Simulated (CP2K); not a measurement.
# GeSiH4F2 (SMILES F[SiH](F)[GeH3]): PBE/DZVP-MOLOPT-SR-GTH (core potential)

Aim: the vertical singlet–triplet gap of GeSiH4F2 at PBE/DZVP-MOLOPT-SR-GTH (core potential), from 2 runs. 

The results are computed with CP2K 2026.2.

2 further runs of the same task are left out: 2 set aside as unsound or not needed.

### 1 The system as given

GeSiH4F2 has 8 atoms, charge 0, and is taken as a singlet. SMILES: `F[SiH](F)[GeH3]`. The coordinates come from a PBE0-D4/def2-TZVP relaxation.

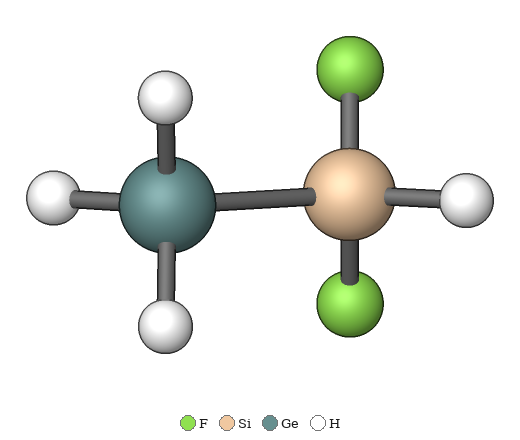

Viewed from a chosen angle; fluorine green, silicon light orange, germanium teal, hydrogen white.

### 2 The energy at PBE/DZVP-MOLOPT-SR-GTH (core potential)

molecule.inp

```
&GLOBAL
    PROJECT_NAME molecule
    RUN_TYPE ENERGY
    PRINT_LEVEL MEDIUM
&END GLOBAL
&FORCE_EVAL
    METHOD QUICKSTEP
    &DFT
        BASIS_SET_FILE_NAME BASIS_MOLOPT
        POTENTIAL_FILE_NAME GTH_POTENTIALS
        CHARGE 0
        MULTIPLICITY 1
        &QS
            METHOD GPW
            EPS_DEFAULT 1.0E-10
        &END QS
        &MGRID
            CUTOFF 400
            REL_CUTOFF 50
            NGRIDS 4
        &END MGRID
        # cluster boundary conditions
        &POISSON
            PERIODIC NONE
            POISSON_SOLVER MULTIPOLE
        &END POISSON
        # SCF settings
        &SCF
            SCF_GUESS ATOMIC
            EPS_SCF 1.0E-06
            MAX_SCF 150
            ADDED_MOS 5
            &DIAGONALIZATION
                ALGORITHM STANDARD
            &END DIAGONALIZATION
            &MIXING
                METHOD PULAY_MIXING
                ALPHA 0.2
                NBUFFER 8
            &END MIXING
        &END SCF
        # functional
        &XC
            &XC_FUNCTIONAL PBE
            &END XC_FUNCTIONAL
        &END XC
        # extra output
        &PRINT
            &MOMENTS
                PERIODIC F
                REFERENCE COM
                MAX_MOMENT 1
            &END MOMENTS
            &MO ON
                ENERGIES T
                OCCUPATION_NUMBERS T
                NDIGITS 6
                &EACH
                    QS_SCF 0
                &END EACH
                ADD_LAST NUMERIC
            &END MO
            &HIRSHFELD OFF
            &END HIRSHFELD
        &END PRINT
    &END DFT
    # structure
    &SUBSYS
        # box in angstrom
        &CELL
            ABC [angstrom] 11 9.8 9.4
            PERIODIC NONE
        &END CELL
        &COORD
            F      1.301800    -1.418600     1.197400
            Si     1.139900    -0.126600     0.280900
            F      1.983100    -0.386400    -1.044700
            Ge    -1.151500     0.164400    -0.281300
            H      1.776500     1.004200     0.994900
            H     -1.970000     0.389600     0.998800
            H     -1.682300    -1.076600    -1.011200
            H     -1.305500     1.392900    -1.190400
        &END COORD
        &TOPOLOGY
            &CENTER_COORDINATES
            &END CENTER_COORDINATES
        &END TOPOLOGY
        &KIND F
            BASIS_SET DZVP-MOLOPT-SR-GTH-q7
            POTENTIAL GTH-PBE-q7
        &END KIND
        &KIND Si
            BASIS_SET DZVP-MOLOPT-SR-GTH-q4
            POTENTIAL GTH-PBE-q4
        &END KIND
        &KIND Ge
            BASIS_SET DZVP-MOLOPT-SR-GTH-q4
            POTENTIAL GTH-PBE-q4
        &END KIND
        &KIND H
            BASIS_SET DZVP-MOLOPT-SR-GTH-q1
            POTENTIAL GTH-PBE-q1
        &END KIND
    &END SUBSYS
&END FORCE_EVAL
```

Launch:

```bash
$ OMP_NUM_THREADS=1 cp2k.psmp molecule.inp > molecule.out
```

Log:

```text
CP2K| version string:                                       CP2K version 2026.2
[...]
 GLOBAL| Method name                                                        CP2K
[...]
 GLOBAL| Run type                                                         ENERGY
[...]
 DFT| Spin restricted Kohn-Sham (RKS) calculation                            RKS
 DFT| Multiplicity                                                             1
[...]
 DFT| Charge                                                                   0
[...]
 FUNCTIONAL| PBE:
 QS| Method:                                                                 GPW
[...]
 QS| Density cutoff [a.u.]:                                                200.0
[...]
 QS| Relative density cutoff [a.u.]:                                        25.0
[...]
                             - Atoms:                                          8
[...]
                             - Spherical basis functions:                     72
[...]
 Number of electrons:                                                         26
[...]
     1 NoMix/Diag. 0.20E+00    3.2     1.08730281       -58.1453598385 -5.81E+01
[...]
    14 Pulay/Diag. 0.20E+00    3.2     0.00000095       -58.7629156049  1.71E-06
  *** SCF run converged in    14 steps ***
[...]
  Overlap energy of the core charge distribution:               0.00000196107850
  Self energy of the core charge distribution:               -152.88311790905178
  Core Hamiltonian energy:                                     42.64672356298941
  Hartree energy:                                              64.63332382964778
  Exchange-correlation energy:                                -13.15984704958434
  Total energy:                                               -58.76291560492042
[...]
                     Mulliken Population Analysis
 #  Atom  Element  Kind  Atomic population                           Net charge
       1     F        1          7.305925                             -0.305925
       2     Si       2          3.515097                              0.484903
       3     F        1          7.306221                             -0.306221
       4     Ge       3          4.173702                             -0.173702
       5     H        4          0.943524                              0.056476
       6     H        4          0.919562                              0.080438
       7     H        4          0.916604                              0.083396
       8     H        4          0.919365                              0.080635
 # Total charge                             26.000000                  0.000000
[...]
  Dipole moment [Debye]
    X= -0.1318478E+01 Y=  0.1237593E+01 Z=  0.1677380E+00  Total=      1.8160826
 ENERGY| Total FORCE_EVAL ( QS ) energy [hartree]            -58.762915604920416
[...]
```

Run time: 49 s. Hardware: 1 thread of AMD EPYC, shared host; peak memory 1.4 GiB.

### 3 The triplet

molecule.xyz

```xyz
8

F      1.301800    -1.418600     1.197400
Si     1.139900    -0.126600     0.280900
F      1.983100    -0.386400    -1.044700
Ge    -1.151500     0.164400    -0.281300
H      1.776500     1.004200     0.994900
H     -1.970000     0.389600     0.998800
H     -1.682300    -1.076600    -1.011200
H     -1.305500     1.392900    -1.190400
```

run.inp

```
&GLOBAL
    PROJECT run
    RUN_TYPE ENERGY
    PRINT_LEVEL MEDIUM
&END GLOBAL
&FORCE_EVAL
    METHOD Quickstep
    &DFT
        BASIS_SET_FILE_NAME BASIS_MOLOPT
        POTENTIAL_FILE_NAME GTH_POTENTIALS
        MULTIPLICITY 3
        UKS T
        &QS
            METHOD GPW
            EPS_DEFAULT 1.0E-10
        &END QS
        &MGRID
            CUTOFF 400
            REL_CUTOFF 50
            NGRIDS 4
        &END MGRID
        &POISSON
            PERIODIC NONE
            POISSON_SOLVER MULTIPOLE
        &END POISSON
        &SCF
            SCF_GUESS ATOMIC
            EPS_SCF 1.0E-06
            MAX_SCF 50
            &OT
                MINIMIZER DIIS
                PRECONDITIONER FULL_ALL
            &END OT
            &OUTER_SCF
                EPS_SCF 1.0E-06
                MAX_SCF 8
            &END OUTER_SCF
        &END SCF
        &XC
            &XC_FUNCTIONAL PBE
            &END XC_FUNCTIONAL
        &END XC
        &PRINT
            &MOMENTS
                PERIODIC F
                REFERENCE COM
                MAX_MOMENT 1
            &END MOMENTS
            &MO_CUBES
                NLUMO 1
                NHOMO -1
                WRITE_CUBE F
            &END MO_CUBES
            &HIRSHFELD OFF
            &END HIRSHFELD
        &END PRINT
    &END DFT
    &SUBSYS
        &CELL
            ABC 11 9.8 9.4
            PERIODIC NONE
        &END CELL
        &TOPOLOGY
            COORD_FILE_NAME molecule.xyz
            COORD_FILE_FORMAT XYZ
            &CENTER_COORDINATES
            &END CENTER_COORDINATES
        &END TOPOLOGY
        &KIND F
            BASIS_SET DZVP-MOLOPT-SR-GTH-q7
            POTENTIAL GTH-PBE-q7
        &END KIND
        &KIND Si
            BASIS_SET DZVP-MOLOPT-SR-GTH-q4
            POTENTIAL GTH-PBE-q4
        &END KIND
        &KIND Ge
            BASIS_SET DZVP-MOLOPT-SR-GTH-q4
            POTENTIAL GTH-PBE-q4
        &END KIND
        &KIND H
            BASIS_SET DZVP-MOLOPT-SR-GTH-q1
            POTENTIAL GTH-PBE-q1
        &END KIND
    &END SUBSYS
&END FORCE_EVAL
```

Launch:

```bash
$ OMP_NUM_THREADS=1 cp2k.psmp -i run.inp -o run.out
```

Log:

```text
CP2K| version string:                                       CP2K version 2026.2
[...]
 GLOBAL| Method name                                                        CP2K
[...]
 GLOBAL| Run type                                                         ENERGY
[...]
 DFT| Spin unrestricted (spin-polarized) Kohn-Sham calculation               UKS
 DFT| Multiplicity                                                             3
[...]
 DFT| Charge                                                                   0
[...]
 FUNCTIONAL| PBE:
 QS| Method:                                                                 GPW
[...]
 QS| Density cutoff [a.u.]:                                                200.0
[...]
 QS| Relative density cutoff [a.u.]:                                        25.0
[...]
                             - Atoms:                                          8
[...]
                             - Spherical basis functions:                     72
[...]
 Number of electrons:                                                         14
[...]
     1 OT DIIS     0.15E+00    5.0     0.08458085       -56.7093213626 -5.67E+01
[...]
    15 OT DIIS     0.15E+00    5.2     0.00000066       -58.5462054784 -3.72E-10
  *** SCF run converged in    15 steps ***
[...]
  Overlap energy of the core charge distribution:               0.00000196107850
  Self energy of the core charge distribution:               -152.88311790905178
  Core Hamiltonian energy:                                     42.67601480704825
  Hartree energy:                                              64.77435118861806
  Exchange-correlation energy:                                -13.11345552613902
  Total energy:                                               -58.54620547844598
[...]
                     Mulliken Population Analysis
 #  Atom  Element  Kind  Atomic population (alpha,beta) Net charge  Spin moment
       1     F        1         3.619436     3.591802    -0.211238     0.027634
       2     Si       2         2.559682     1.385040     0.055278     1.174642
       3     F        1         3.619621     3.592426    -0.212047     0.027195
       4     Ge       3         2.196729     1.764602     0.038668     0.432127
       5     H        4         0.523533     0.380432     0.096035     0.143101
       6     H        4         0.507609     0.420162     0.072229     0.087447
       7     H        4         0.465732     0.446023     0.088245     0.019708
       8     H        4         0.507659     0.419512     0.072829     0.088146
 # Total charge and spin       14.000000    12.000000    -0.000000     2.000000
[...]
  Dipole moment [Debye]
    X= -0.2495824E+01 Y=  0.8349851E+00 Z= -0.3830040E+00  Total=      2.6595167
[...]
 HOMO - LUMO gap [eV] :    1.644018
 ENERGY| Total FORCE_EVAL ( QS ) energy [hartree]            -58.546205478445984
[...]
```

Wall time 6.1 min (1 thread of AMD EPYC, shared host); peak memory 1.1 GiB.

### 4 Summary of results

At PBE/DZVP-MOLOPT-SR-GTH (core potential):

```
                                        quantity         value
                           singlet: total energy  -58.76292 Eh
                          singlet: dipole moment        1.82 D
                            singlet: HOMO energy      -7.12 eV
                            singlet: LUMO energy      -0.81 eV
                          singlet: HOMO–LUMO gap       6.31 eV
                           triplet: total energy  -58.54621 Eh
                          triplet: dipole moment        2.66 D
     triplet: HOMO energy (highest over α and β)      -1.51 eV
                                   triplet: ⟨S²⟩         2.003
vertical energy of the triplet above the singlet      5.897 eV
```

In words: At this shape the triplet lies 5.90 eV (136 kcal/mol) above the singlet.
